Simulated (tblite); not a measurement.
# Geometry relaxation, with input and output: C6H11NOSi

C6H11NOSi, computed with GFN2-xTB geometry optimisation, gas phase (tblite 0.8.0).

It belongs to a series of runs on one base structure; here: H on N replaced by CHO.

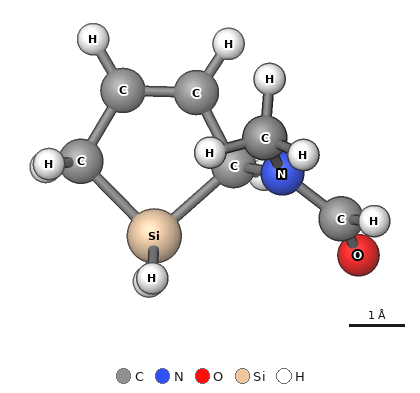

Figure 1. The input geometry (ball-and-stick view, seen at a tilt).

## The input
```
{"job": {"kind": "relax", "xc": "GFN2-xTB", "basis": "xTB"}, "charge": 0, "multiplicity": 1}
C     -1.677500    -0.751900     0.918900
N     -1.373900    -0.153900    -0.384200
C     -2.361700     0.410300    -1.135500
O     -2.209600     1.013500    -2.206700
C      0.015800    -0.064400    -0.842900
C      0.868200    -1.214200    -0.368800
C      1.953000    -0.944200     0.389100
C      2.272400     0.497500     0.732900
Si     0.905800     1.524400    -0.147800
H     -2.751300    -0.625900     1.160100
H     -1.466600    -1.821000     0.891200
H     -1.100800    -0.266300     1.703900
H     -3.379500     0.290400    -0.689700
H      0.046900    -0.006300    -1.946800
H      0.613800    -2.218200    -0.656100
H      2.600900    -1.735800     0.766800
H      2.227500     0.657900     1.812700
H      3.251300     0.766900     0.348000
H      0.068900     2.260600     0.858600
H      1.491300     2.391400    -1.206700
```

The first line tells a small driver script what to run in tblite; the rest is the geometry in Å.

Run on 1 CPU thread, shared host.

Launched with:
```bash
OMP_NUM_THREADS=1 python <driver script> task.json out
```

## What the program printed
```
step      E/eV     max force
  0    -738.56516    2.124
  1    -738.64102    1.824
  2    -738.69088    0.509
  3    -738.71912    0.592
  4    -738.73901    0.697
  5    -738.74839    0.224
  6    -738.75532    0.179
  7    -738.76111    0.242
  8    -738.76450    0.133
  9    -738.76613    0.089
 10    -738.76725    0.087
 11    -738.76836    0.110
 12    -738.76932    0.083
 13    -738.77006    0.066
 14    -738.77066    0.059
 15    -738.77123    0.062
 16    -738.77174    0.049
 17    -738.77214    0.051
 18    -738.77242    0.036
 19    -738.77263    0.032
 20    -738.77278    0.032
 21    -738.77288    0.026
 22    -738.77295    0.022
 23    -738.77300    0.021
 24    -738.77306    0.018
 25    -738.77315    0.023
 26    -738.77324    0.026
 27    -738.77334    0.024
 28    -738.77344    0.027
 29    -738.77359    0.040
 30    -738.77378    0.047
 31    -738.77399    0.041
 32    -738.77416    0.030
 33    -738.77430    0.026
 34    -738.77443    0.037
 35    -738.77459    0.042
 36    -738.77475    0.034
 37    -738.77491    0.035
 38    -738.77510    0.033
 39    -738.77529    0.031
 40    -738.77546    0.029
 41    -738.77559    0.029
 42    -738.77570    0.024
 43    -738.77584    0.032
 44    -738.77603    0.032
 45    -738.77620    0.027
 46    -738.77633    0.024
 47    -738.77645    0.028
 48    -738.77663    0.041
 49    -738.77688    0.045
 50    -738.77714    0.032
 51    -738.77735    0.028
 52    -738.77753    0.031
 53    -738.77779    0.045
 54    -738.77819    0.056
 55    -738.77869    0.056
 56    -738.77914    0.056
 57    -738.77948    0.047
 58    -738.77981    0.038
 59    -738.78020    0.042
 60    -738.78060    0.048
 61    -738.78088    0.070
 62    -738.78120    0.056
 63    -738.78151    0.049
 64    -738.78221    0.043
 65    -738.78250    0.051
 66    -738.78291    0.047
 67    -738.78322    0.044
 68    -738.78370    0.057
 69    -738.78426    0.058
 70    -738.78479    0.070
 71    -738.78514    0.063
 72    -738.78540    0.036
 73    -738.78559    0.024
 74    -738.78574    0.023
 75    -738.78581    0.022
 76    -738.78592    0.023
 77    -738.78600    0.018
 78    -738.78605    0.012
 79    -738.78607    0.010
 80    -738.78608    0.006
```

## Trajectory as extended XYZ (Å, eV, eV/Å), 11 of the 81 frames kept, from step=0 to step=80
```
20
Properties=species:S:1:pos:R:3:forces:R:3 step=0 energy=-738.56516
C    -1.6775   -0.7519    0.9189   -0.3150   0.2980  -0.6450
N    -1.3739   -0.1539   -0.3842   -1.0250   0.1460  -0.5110
C    -2.3617    0.4103   -1.1355    0.6120   0.5480  -0.9610
O    -2.2096    1.0135   -2.2067    0.0190  -1.1010   1.8160
C     0.0158   -0.0644   -0.8429    0.2810   0.3920   0.2960
C     0.8682   -1.2142   -0.3688    1.1340   0.6610   0.8720
C     1.9530   -0.9442    0.3891   -0.9940  -0.0310  -0.5860
C     2.2724    0.4975    0.7329   -0.7070  -0.2610  -0.3290
Si    0.9058    1.5244   -0.1478   -0.0320   0.1740   0.0990
H    -2.7513   -0.6259    1.1601    0.5330   0.0230  -0.2800
H    -1.4666   -1.8210    0.8912    0.1210   0.0070   0.1080
H    -1.1008   -0.2663    1.7039    0.1570  -0.0470  -0.0170
H    -3.3795    0.2904   -0.6897    0.4360  -0.0120  -0.0800
H     0.0469   -0.0063   -1.9468   -0.4650  -0.2170   0.3760
H     0.6138   -2.2182   -0.6561   -0.1010  -0.1220  -0.0360
H     2.6009   -1.7358    0.7668   -0.1670   0.2780  -0.1600
H     2.2275    0.6579    1.8127    0.3550  -0.1460  -0.1060
H     3.2513    0.7669    0.3480    0.1680  -0.0960   0.2780
H     0.0689    2.2606    0.8586    0.2770  -0.2540  -0.4770
H     1.4913    2.3914   -1.2067   -0.2850  -0.2430   0.3440
20
Properties=species:S:1:pos:R:3:forces:R:3 step=8 energy=-738.76450
C    -1.6703   -0.7484    0.8926    0.0230   0.0230  -0.0350
N    -1.3871   -0.1704   -0.3939   -0.0100   0.0110  -0.0170
C    -2.3395    0.4071   -1.1368   -0.0680  -0.0450   0.1030
O    -2.1634    0.9904   -2.1822    0.0560  -0.0040  -0.0170
C     0.0035   -0.0451   -0.8127    0.0130   0.0610  -0.0170
C     0.8559   -1.1861   -0.3471   -0.0090  -0.0600  -0.0390
C     1.9254   -0.9246    0.3833    0.0870  -0.0060   0.0670
C     2.2517    0.4964    0.7271    0.0100  -0.0090   0.0190
Si    0.9001    1.5221   -0.1412   -0.0260   0.1210   0.0500
H    -2.7277   -0.6103    1.1157    0.0190  -0.0350   0.0540
H    -1.4435   -1.8172    0.8934    0.0050   0.0100   0.0330
H    -1.0736   -0.2631    1.6688    0.0110  -0.0040  -0.0060
H    -3.3461    0.2818   -0.6833    0.0500   0.0320  -0.1010
H    -0.0266   -0.0329   -1.9057   -0.0310   0.0000  -0.0740
H     0.5957   -2.1893   -0.6492   -0.0760  -0.0350   0.0170
H     2.5867   -1.7001    0.7425    0.0060  -0.0260  -0.0280
H     2.2704    0.6261    1.8093    0.0090  -0.0220   0.0490
H     3.2569    0.7380    0.3817    0.0180  -0.0160  -0.0120
H     0.0728    2.2563    0.8200   -0.0310   0.0100  -0.0340
H     1.4539    2.3800   -1.1854   -0.0570  -0.0050  -0.0120
20
Properties=species:S:1:pos:R:3:forces:R:3 step=16 energy=-738.77174
C    -1.6604   -0.7474    0.8961    0.0040   0.0080   0.0010
N    -1.3844   -0.1704   -0.3922   -0.0220   0.0010   0.0040
C    -2.3320    0.4062   -1.1413   -0.0210  -0.0120   0.0180
O    -2.1380    0.9877   -2.1858    0.0200  -0.0010  -0.0070
C     0.0060   -0.0391   -0.8150   -0.0330   0.0160   0.0200
C     0.8544   -1.1843   -0.3520   -0.0320  -0.0310   0.0210
C     1.9241   -0.9290    0.3818    0.0230   0.0080   0.0090
C     2.2509    0.4912    0.7328    0.0070   0.0220  -0.0080
Si    0.8968    1.5280   -0.1306   -0.0260   0.0350   0.0050
H    -2.7157   -0.6190    1.1331    0.0000   0.0150   0.0050
H    -1.4317   -1.8159    0.9039    0.0260   0.0080  -0.0050
H    -1.0599   -0.2593    1.6674    0.0130   0.0080   0.0000
H    -3.3462    0.2865   -0.7100    0.0400  -0.0060  -0.0190
H    -0.0360   -0.0270   -1.9096    0.0250   0.0190  -0.0030
H     0.5687   -2.1855   -0.6371   -0.0030  -0.0390  -0.0260
H     2.5873   -1.7073    0.7320   -0.0120  -0.0150   0.0000
H     2.2794    0.6118    1.8173   -0.0260  -0.0140   0.0080
H     3.2561    0.7309    0.3853    0.0130   0.0120  -0.0250
H     0.0502    2.2686    0.8111    0.0160  -0.0270  -0.0180
H     1.4252    2.3839   -1.1902   -0.0120  -0.0070   0.0190
20
Properties=species:S:1:pos:R:3:forces:R:3 step=24 energy=-738.77306
C    -1.6565   -0.7435    0.8991    0.0050   0.0030   0.0060
N    -1.3855   -0.1699   -0.3911   -0.0070  -0.0010   0.0000
C    -2.3295    0.4050   -1.1449   -0.0040  -0.0020  -0.0040
O    -2.1263    0.9859   -2.1883   -0.0080   0.0010  -0.0060
C     0.0045   -0.0394   -0.8101   -0.0140   0.0110  -0.0040
C     0.8490   -1.1885   -0.3488    0.0020   0.0020  -0.0100
C     1.9224   -0.9317    0.3792    0.0100  -0.0020   0.0000
C     2.2496    0.4893    0.7300   -0.0060   0.0090   0.0020
Si    0.8930    1.5283   -0.1269   -0.0130   0.0110   0.0010
H    -2.7109   -0.6168    1.1414    0.0030   0.0050  -0.0020
H    -1.4205   -1.8103    0.9064   -0.0010   0.0000   0.0080
H    -1.0521   -0.2530    1.6660    0.0030   0.0160   0.0010
H    -3.3454    0.2841   -0.7213    0.0140  -0.0040  -0.0060
H    -0.0301   -0.0199   -1.9047   -0.0010  -0.0070  -0.0120
H     0.5637   -2.1894   -0.6388   -0.0010  -0.0060  -0.0020
H     2.5834   -1.7116    0.7290    0.0110  -0.0100   0.0050
H     2.2741    0.6052    1.8151    0.0040   0.0010   0.0050
H     3.2535    0.7338    0.3808   -0.0030  -0.0080   0.0000
H     0.0436    2.2666    0.8121    0.0090  -0.0150   0.0040
H     1.4149    2.3864   -1.1872   -0.0040  -0.0020   0.0140
20
Properties=species:S:1:pos:R:3:forces:R:3 step=32 energy=-738.77416
C    -1.6486   -0.7266    0.9027   -0.0060  -0.0020   0.0030
N    -1.3850   -0.1738   -0.3981   -0.0130  -0.0090  -0.0010
C    -2.3283    0.3980   -1.1552   -0.0190  -0.0130   0.0070
O    -2.1251    0.9790   -2.1986    0.0020  -0.0120  -0.0060
C     0.0044   -0.0426   -0.8160   -0.0080   0.0090   0.0050
C     0.8488   -1.1925   -0.3542    0.0030   0.0000  -0.0220
C     1.9214   -0.9363    0.3754   -0.0070  -0.0050   0.0140
C     2.2438    0.4851    0.7298    0.0140  -0.0200  -0.0030
Si    0.8826    1.5230   -0.1187    0.0230   0.0120   0.0160
H    -2.7019   -0.6019    1.1489   -0.0120   0.0110  -0.0080
H    -1.4069   -1.7917    0.9273    0.0040  -0.0050   0.0040
H    -1.0429   -0.2197    1.6582   -0.0020   0.0110  -0.0010
H    -3.3447    0.2709   -0.7360   -0.0010   0.0050   0.0090
H    -0.0311   -0.0227   -1.9107    0.0160   0.0040  -0.0010
H     0.5627   -2.1925   -0.6476    0.0090  -0.0020   0.0000
H     2.5850   -1.7151    0.7248   -0.0110   0.0030  -0.0040
H     2.2727    0.5997    1.8152    0.0130  -0.0080  -0.0080
H     3.2452    0.7296    0.3744    0.0110   0.0120   0.0120
H     0.0407    2.2438    0.8403   -0.0110  -0.0060  -0.0090
H     1.4020    2.3971   -1.1650   -0.0050   0.0150  -0.0070
20
Properties=species:S:1:pos:R:3:forces:R:3 step=40 energy=-738.77546
C    -1.6438   -0.7061    0.9068   -0.0010   0.0100  -0.0060
N    -1.3852   -0.1834   -0.4077   -0.0020   0.0150   0.0000
C    -2.3322    0.3821   -1.1660   -0.0090  -0.0040   0.0050
O    -2.1328    0.9546   -2.2145   -0.0020  -0.0100  -0.0240
C     0.0052   -0.0421   -0.8207    0.0050  -0.0110   0.0050
C     0.8506   -1.1941   -0.3651    0.0060  -0.0070   0.0010
C     1.9211   -0.9423    0.3694    0.0090   0.0000   0.0150
C     2.2470    0.4776    0.7302    0.0100  -0.0270  -0.0010
Si    0.8795    1.5192   -0.1063    0.0130  -0.0070   0.0230
H    -2.6977   -0.5797    1.1502   -0.0050  -0.0070  -0.0030
H    -1.3936   -1.7683    0.9592   -0.0020   0.0040  -0.0030
H    -1.0404   -0.1739    1.6467   -0.0040   0.0000   0.0140
H    -3.3485    0.2594   -0.7435    0.0230  -0.0080   0.0090
H    -0.0230   -0.0153   -1.9153   -0.0100   0.0110  -0.0010
H     0.5671   -2.1942   -0.6618   -0.0050   0.0160  -0.0010
H     2.5791   -1.7260    0.7192   -0.0020   0.0200  -0.0110
H     2.2843    0.5846    1.8163   -0.0130  -0.0010  -0.0090
H     3.2479    0.7258    0.3747   -0.0050  -0.0020  -0.0140
H     0.0285    2.2132    0.8644   -0.0070   0.0120  -0.0020
H     1.3816    2.4196   -1.1392    0.0010  -0.0030   0.0030
20
Properties=species:S:1:pos:R:3:forces:R:3 step=48 energy=-738.77663
C    -1.6418   -0.6839    0.9105    0.0010   0.0030  -0.0040
N    -1.3811   -0.1797   -0.4107   -0.0140   0.0110   0.0040
C    -2.3326    0.3649   -1.1783   -0.0260  -0.0140   0.0210
O    -2.1454    0.9148   -2.2407    0.0130  -0.0140  -0.0120
C     0.0092   -0.0373   -0.8209   -0.0020  -0.0280   0.0050
C     0.8526   -1.1949   -0.3744    0.0060  -0.0120   0.0100
C     1.9224   -0.9502    0.3636    0.0220   0.0150   0.0040
C     2.2517    0.4680    0.7303   -0.0020  -0.0240   0.0030
Si    0.8790    1.5159   -0.0873    0.0030  -0.0020   0.0040
H    -2.6985   -0.5649    1.1461    0.0000  -0.0020  -0.0010
H    -1.3827   -1.7427    0.9804    0.0070  -0.0060  -0.0050
H    -1.0479   -0.1358    1.6463   -0.0040   0.0020   0.0130
H    -3.3434    0.2456   -0.7422   -0.0050   0.0020  -0.0180
H    -0.0207    0.0011   -1.9149    0.0020   0.0040  -0.0030
H     0.5657   -2.1926   -0.6763   -0.0040   0.0220  -0.0020
H     2.5825   -1.7343    0.7101   -0.0270   0.0210  -0.0230
H     2.2926    0.5689    1.8166    0.0150  -0.0010  -0.0060
H     3.2498    0.7177    0.3671   -0.0170  -0.0010   0.0100
H     0.0165    2.1974    0.8822    0.0080   0.0110   0.0160
H     1.3670    2.4327   -1.1105    0.0230   0.0140  -0.0150
20
Properties=species:S:1:pos:R:3:forces:R:3 step=56 energy=-738.77914
C    -1.6420   -0.6468    0.9233   -0.0300  -0.0170  -0.0040
N    -1.3837   -0.1607   -0.4047    0.0110   0.0190   0.0160
C    -2.3434    0.3216   -1.2040    0.0210  -0.0250  -0.0130
O    -2.1616    0.8047   -2.2998   -0.0100   0.0050   0.0260
C     0.0068   -0.0202   -0.8122    0.0060   0.0160  -0.0020
C     0.8469   -1.1874   -0.3844    0.0000   0.0130  -0.0180
C     1.9230   -0.9566    0.3485   -0.0070  -0.0080  -0.0270
C     2.2587    0.4532    0.7351    0.0110   0.0020  -0.0060
Si    0.8848    1.5198   -0.0547   -0.0150  -0.0140  -0.0160
H    -2.7047   -0.5555    1.1399   -0.0260   0.0050   0.0320
H    -1.3565   -1.6980    1.0092    0.0160   0.0030   0.0120
H    -1.0747   -0.0747    1.6636   -0.0130  -0.0030  -0.0540
H    -3.3533    0.2200   -0.7615    0.0040  -0.0160  -0.0120
H    -0.0216    0.0303   -1.9062   -0.0070   0.0160   0.0080
H     0.5566   -2.1774   -0.7055   -0.0090  -0.0010   0.0090
H     2.5842   -1.7486    0.6700    0.0030  -0.0030   0.0150
H     2.3234    0.5343    1.8213   -0.0050   0.0140   0.0030
H     3.2483    0.7085    0.3552    0.0290  -0.0020   0.0120
H     0.0252    2.1892    0.9268    0.0220   0.0100   0.0040
H     1.3783    2.4546   -1.0628   -0.0010  -0.0150   0.0150
20
Properties=species:S:1:pos:R:3:forces:R:3 step=64 energy=-738.78221
C    -1.6515   -0.6077    0.9351    0.0050  -0.0010   0.0000
N    -1.3921   -0.1452   -0.4013    0.0340  -0.0010   0.0150
C    -2.3552    0.2644   -1.2362    0.0220  -0.0360   0.0100
O    -2.1738    0.6908   -2.3550   -0.0290   0.0270   0.0140
C     0.0001    0.0032   -0.8010    0.0140   0.0270  -0.0020
C     0.8410   -1.1749   -0.4015   -0.0210   0.0180  -0.0050
C     1.9264   -0.9631    0.3241   -0.0310  -0.0170  -0.0090
C     2.2747    0.4372    0.7332    0.0010  -0.0080   0.0030
Si    0.8952    1.5215   -0.0175   -0.0250  -0.0020  -0.0310
H    -2.7178   -0.5484    1.1490   -0.0010   0.0120  -0.0190
H    -1.3265   -1.6450    1.0496   -0.0020   0.0080   0.0120
H    -1.1067    0.0039    1.6591   -0.0130  -0.0070   0.0000
H    -3.3659    0.1634   -0.7955    0.0020  -0.0220  -0.0200
H    -0.0325    0.0779   -1.8941    0.0140   0.0100   0.0150
H     0.5379   -2.1576   -0.7337    0.0020   0.0000   0.0100
H     2.5816   -1.7658    0.6308    0.0130  -0.0020  -0.0020
H     2.3484    0.5010    1.8197   -0.0050  -0.0080   0.0220
H     3.2632    0.6958    0.3525    0.0170  -0.0050  -0.0090
H     0.0569    2.1850    0.9859    0.0130   0.0090   0.0060
H     1.3915    2.4744   -1.0062   -0.0100  -0.0030  -0.0110
20
Properties=species:S:1:pos:R:3:forces:R:3 step=72 energy=-738.78540
C    -1.6591   -0.5736    0.9449   -0.0110   0.0050  -0.0030
N    -1.3940   -0.1295   -0.3963    0.0220   0.0000   0.0130
C    -2.3632    0.2001   -1.2590   -0.0030   0.0280  -0.0010
O    -2.1900    0.6070   -2.3859    0.0130   0.0060  -0.0220
C    -0.0030    0.0351   -0.7877    0.0090   0.0190   0.0000
C     0.8302   -1.1575   -0.4146   -0.0120   0.0090  -0.0110
C     1.9237   -0.9684    0.3037   -0.0050  -0.0140  -0.0260
C     2.2883    0.4211    0.7322    0.0020  -0.0030   0.0060
Si    0.9134    1.5317    0.0124   -0.0210  -0.0020  -0.0190
H    -2.7308   -0.5396    1.1333   -0.0160  -0.0070   0.0210
H    -1.3060   -1.5977    1.0908    0.0010   0.0050  -0.0050
H    -1.1485    0.0694    1.6659   -0.0040   0.0060  -0.0060
H    -3.3752    0.0635   -0.8329   -0.0030  -0.0300   0.0200
H    -0.0336    0.1386   -1.8786    0.0060  -0.0240   0.0060
H     0.5108   -2.1330   -0.7519   -0.0020  -0.0020  -0.0150
H     2.5786   -1.7794    0.5875    0.0000  -0.0180   0.0110
H     2.3635    0.4620    1.8197    0.0180   0.0100   0.0260
H     3.2788    0.6723    0.3519    0.0110   0.0160   0.0030
H     0.1097    2.2008    1.0399   -0.0010   0.0020   0.0000
H     1.4010    2.4879   -0.9785   -0.0040  -0.0060   0.0020
20
Properties=species:S:1:pos:R:3:forces:R:3 step=80 energy=-738.78608
C    -1.6623   -0.5567    0.9486    0.0010  -0.0020   0.0010
N    -1.3946   -0.1219   -0.3954    0.0020   0.0020   0.0030
C    -2.3641    0.1813   -1.2676   -0.0020   0.0000   0.0040
O    -2.1927    0.5771   -2.3988    0.0050   0.0030  -0.0010
C    -0.0034    0.0445   -0.7844    0.0010   0.0030  -0.0020
C     0.8270   -1.1531   -0.4211    0.0000   0.0030  -0.0020
C     1.9234   -0.9724    0.2952   -0.0010  -0.0010   0.0000
C     2.2923    0.4141    0.7337    0.0000  -0.0020   0.0000
Si    0.9166    1.5326    0.0243   -0.0040  -0.0030  -0.0030
H    -2.7351   -0.5356    1.1349   -0.0010   0.0000   0.0000
H    -1.2964   -1.5747    1.1046    0.0040  -0.0010   0.0020
H    -1.1624    0.0996    1.6650   -0.0040   0.0030   0.0000
H    -3.3745    0.0272   -0.8426   -0.0060  -0.0010   0.0000
H    -0.0329    0.1495   -1.8750   -0.0020   0.0020  -0.0010
H     0.5031   -2.1242   -0.7676    0.0060   0.0020  -0.0010
H     2.5744   -1.7888    0.5741    0.0000   0.0000   0.0030
H     2.3746    0.4488    1.8216   -0.0020  -0.0010   0.0030
H     3.2814    0.6698    0.3516    0.0010  -0.0020  -0.0040
H     0.1208    2.1994    1.0597   -0.0020  -0.0010  -0.0050
H     1.3996    2.4941   -0.9637    0.0020  -0.0040   0.0020
```

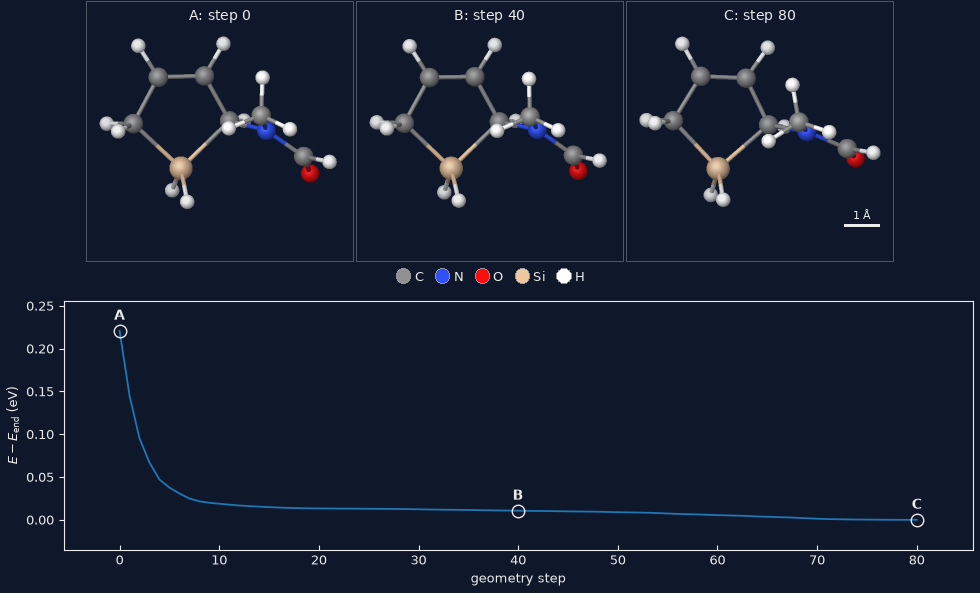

Figure 2. Frames of the relaxation (ball-and-stick view, seen at a tilt) above the curves, on which the letters mark them (steps are counted from 0).

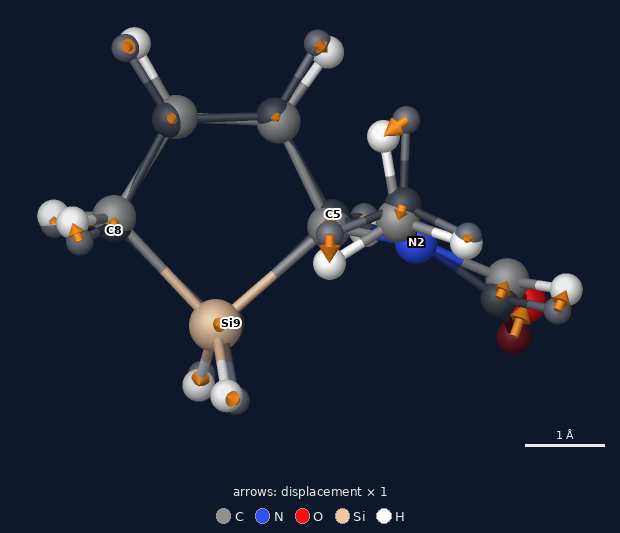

Figure 3. Start (faint) and end (solid) with the displacements as orange arrows, at true length (ball-and-stick view, seen at a tilt). The two geometries are laid on each other by the best rigid fit. O4 moves most after the best rigid fit: 0.48 Å. Largest moves by element: O 0.48 Å, H 0.37 Å, C 0.26 Å, Si 0.17 Å, N 0.04 Å. Distances before and after: Si9–H19 1.502 → 1.466 Å, C6–C7 1.351 → 1.322 Å, C3–O4 1.239 → 1.211 Å, C1–N2 1.466 → 1.438 Å. Among the angles that change: N2–C5–H14 110.0° → 104.6°, H17–C8–H18 110.5° → 105.9°, N2–C5–Si9 111.8° → 115.6°. The energy falls by 0.221 eV in 80 geometry steps. The largest force component goes from 1.8 to 0.006 eV/Å. (Atoms are counted from 1 in the order of the input.)

## Results in brief

| quantity | value |
| --- | --- |
| outcome | converged |
| total energy | −738.7861 eV |
| wall time | 0.75 s |
| peak memory | 0.18 GiB |

Hardware: one thread of Intel Xeon Platinum 8375C. The machine was shared with other jobs.
